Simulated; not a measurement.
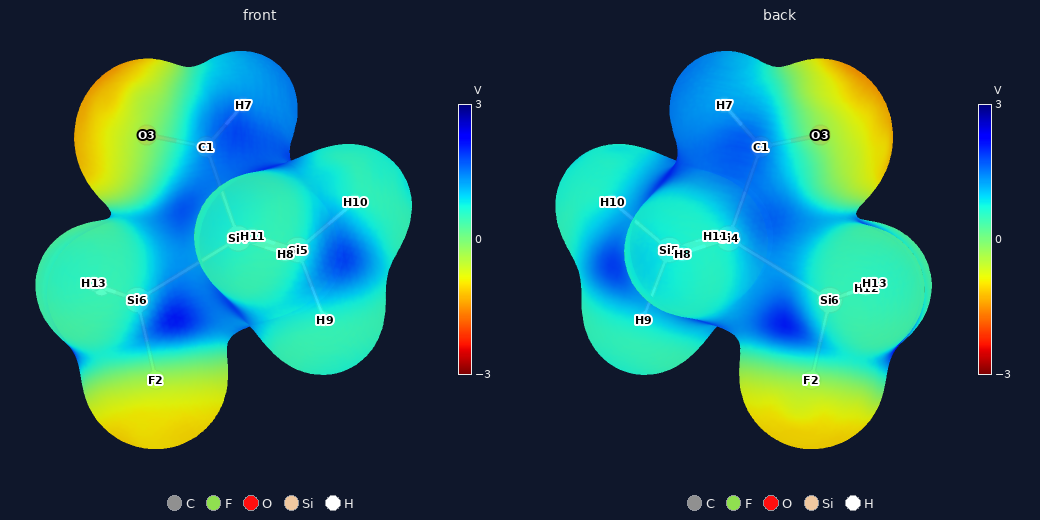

Figure 1: CH₇FOSi₃. The electrostatic potential painted on the density surface at 0.004 e/bohr³, seen from the front and from behind; the colour scale runs from red (negative) to blue (positive).

Geometry: B3LYP/def2-SVP.

Level of theory: isolated molecule in a Gaussian basis; Kohn-Sham density functional theory, functional PBE0.

```
atom    x (Å)    y (Å)    z (Å)
   C  -0.0041  -2.2515  -0.6231
   F  -1.5270   1.9164  -2.3514
   O   0.4733  -2.5005  -1.7089
  Si  -0.7851  -0.5022  -0.2829
  Si   0.5328   0.6901   1.2753
  Si  -0.8261   0.4390  -2.4459
   H   0.0121  -3.0331   0.1880
   H  -2.1506  -0.6926   0.3002
   H  -0.1061   2.0060   1.5669
   H   0.6512  -0.0889   2.5435
   H   1.8959   0.9165   0.7135
   H  -1.6316  -0.3908  -3.3826
   H   0.5529   0.6264  -2.9713
```

Question: Where is the surface potential most negative and most positive?

Answer: The most negative region (about −1.4 V) lies over O3, the most positive (about +2.0 V) over Si4 and Si6. O3 is a likely acceptor of a hydrogen bond.

Run time: the run behind this (13 atoms in its input) took 9.9 s of wall time on 2 threads of Intel Xeon Platinum 8259CL (Skylake/Cascade Lake). The command was `dft run input.yaml --threads 2 --pin off --max-ram 5220MiB --events-out events.jsonl --progress --plain --runs-dir runs`. The host was shared, and the program was a development build.
